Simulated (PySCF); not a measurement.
## NMR shielding calculation, with input and output: C₃H₁₂SSi₂

The run: NMR shielding calculation of C₃H₁₂SSi₂. Method and program: GIAO PBE0/pcSseg-1 NMR shielding, non-relativistic, gas phase (PySCF 2.14.0).

The geometry comes from this level: GFN2-xTB. Figures and captions count atoms from 1; the log counts them from 0 in places.

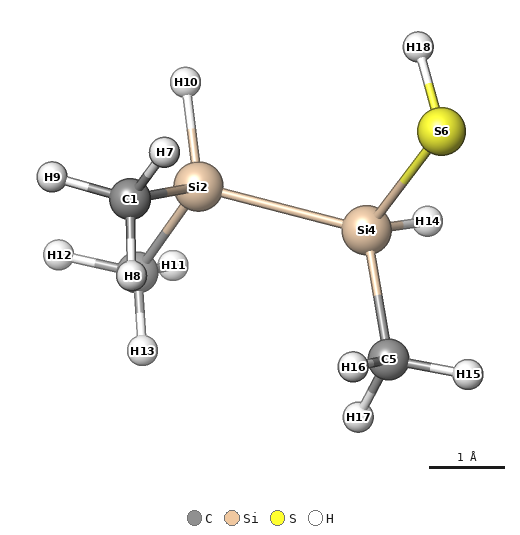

Fig. 1: The input geometry (ball-and-stick view, seen at a tilt; atoms are numbered from 1 in the order of the input). Bond lengths as drawn: C–H 1.09 Å, C–Si 1.90 to 1.91 Å, H–S 1.32 Å, H–Si 1.47 to 1.48 Å, Si–Si 2.33 Å and S–Si 2.18 Å.

**Key numbers**

| quantity | value |
| --- | --- |
| outcome | converged |
| total energy | −1098.188248 hartree |
| HOMO | −6.91 eV |
| LUMO | −0.10 eV |
| dipole moment | 2.20 D |
| isotropic shielding, C | 192.3 to 193.9 ppm |
| isotropic shielding, Si | 373.8 to 392.8 ppm |
| isotropic shielding, S | 772.8 ppm |
| isotropic shielding, H | 26.5 to 32.1 ppm |
| hardware | 1 CPU thread, shared host |
| wall time | 21 s |
| peak memory | 0.86 GiB |

**Input**
```
{"job": {"xc": "PBE0", "basis": "pcSseg-1", "kind": "nmr", "pop": false}, "charge": 0, "multiplicity": 1}
C     -1.596752    -1.220603     0.822006
Si    -1.032877     0.464908     0.132748
C     -1.495785     0.573993    -1.708880
Si     1.270861     0.739338     0.342746
C      2.296114    -0.657545    -0.435907
S      1.854171     0.676552     2.440510
H     -1.322843    -1.326295     1.867941
H     -1.138692    -2.044305     0.280358
H     -2.674180    -1.342587     0.751011
H     -1.785761     1.514656     0.852452
H     -1.218146     1.536497    -2.127459
H     -2.564284     0.450073    -1.855556
H     -0.995574    -0.193061    -2.293377
H      1.815925     2.020427    -0.131689
H      3.358809    -0.517650    -0.257386
H      2.021337    -1.623257    -0.019703
H      2.140766    -0.700169    -1.509827
H      1.058152     1.655345     2.838356
```

The first line tells a small driver script what to run in PySCF; the rest is the geometry in Å.

Launched with:
```bash
OMP_NUM_THREADS=1 python <driver script> task.json out
```

**The program's output**
```
coarse grid: 15576 points
cycle   1  E = -1098.0754194821  dE =  1.092e-01  |g| = 5.384e-01  |ddm| = 3.652e+00
cycle   2  E = -1098.0473000349  dE =  2.812e-02  |g| = 6.246e-01  |ddm| = 1.050e+00
cycle   3  E = -1098.1522153691  dE = -1.049e-01  |g| = 3.259e-02  |ddm| = 6.078e-01
cycle   4  E = -1098.1525405430  dE = -3.252e-04  |g| = 1.335e-02  |ddm| = 7.006e-02
cycle   5  E = -1098.1525920205  dE = -5.148e-05  |g| = 3.172e-03  |ddm| = 2.115e-02
cycle   6  E = -1098.1525940183  dE = -1.998e-06  |g| = 1.068e-03  |ddm| = 3.718e-03
final grid: 133688 points
cycle   7  E = -1098.1882295502  dE = -2.692e-05  |g| = 8.473e-03  |ddm| = 2.434e-02
cycle   8  E = -1098.1882212109  dE =  8.339e-06  |g| = 1.005e-02  |ddm| = 1.718e-02
cycle   9  E = -1098.1882474977  dE = -2.629e-05  |g| = 3.685e-04  |ddm| = 1.003e-02
cycle  10  E = -1098.1882475300  dE = -3.235e-08  |g| = 1.086e-04  |ddm| = 6.830e-04
cycle  11  E = -1098.1882475332  dE = -3.130e-09  |g| = 3.640e-05  |ddm| = 1.636e-04
cycle  12  E = -1098.1882475335  dE = -3.356e-10  |g| = 7.747e-06  |ddm| = 4.290e-05
```

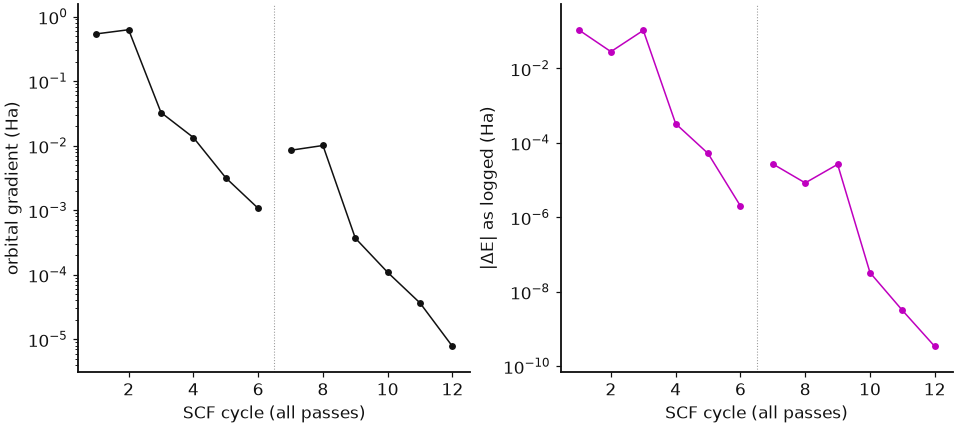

Fig. 2: Convergence of the self-consistent field: orbital gradient and size of the energy change against the SCF cycle. The dotted line marks the change from a coarse to the final integration grid. The first 6 cycles use a coarse grid, the final grid takes over at cycle 7, and the field converges after 12 cycles in all.

```
converged SCF energy = -1098.1882475335

GIAO shielding tensors (ppm)
atom      isotropic    diamagn.    paramagn.     s11        s22        s33       span
  0 C      193.859     254.418     -60.560    191.655    193.024    196.896      5.241
  1 Si     392.800     881.665    -488.865    361.647    403.331    413.422     51.775
  2 C      192.281     254.077     -61.797    188.233    191.519    197.090      8.857
  3 Si     373.836     880.305    -506.469    346.455    374.870    400.183     53.728
  4 C      192.314     254.363     -62.049    187.593    191.559    197.790     10.197
  5 S      772.836    1057.932    -285.096    665.028    685.673    967.808    302.780
  6 H       31.272      31.517      -0.245     25.757     29.763     38.295     12.538
  7 H       31.719      32.866      -1.147     27.265     29.778     38.115     10.850
  8 H       31.429      30.087       1.342     26.591     28.272     39.424     12.833
  9 H       27.560      30.881      -3.321     24.589     25.598     32.492      7.903
 10 H       31.704      31.064       0.641     26.850     29.054     39.209     12.358
 11 H       31.422      29.914       1.507     26.470     28.498     39.297     12.827
 12 H       31.797      32.690      -0.892     27.194     30.210     37.988     10.795
 13 H       26.521      30.067      -3.546     22.443     25.190     31.931      9.488
 14 H       30.987      28.914       2.073     25.717     28.403     38.840     13.123
 15 H       31.374      32.397      -1.023     27.106     29.609     37.408     10.302
 16 H       31.475      31.870      -0.395     26.181     29.175     39.070     12.889
 17 H       32.139      31.352       0.787     23.626     28.505     44.286     20.660
```

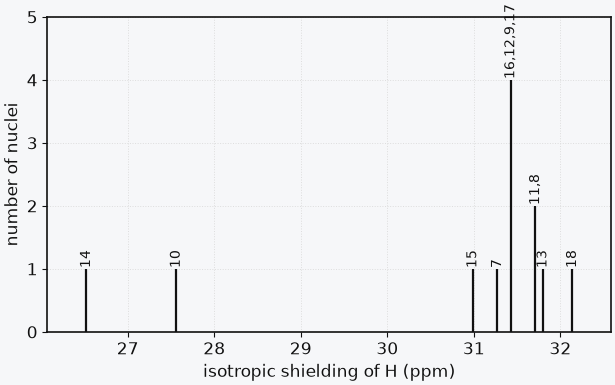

Fig. 3: Isotropic shieldings of the hydrogen nuclei in this fixed geometry, labelled by atom number; shielding grows to the right, so chemical shift grows to the left. The least shielded is H14 (26.5 ppm), the most shielded H18 (32.1 ppm).

Hardware: one thread of Intel Xeon Platinum 8581C. The machine was shared with other jobs.
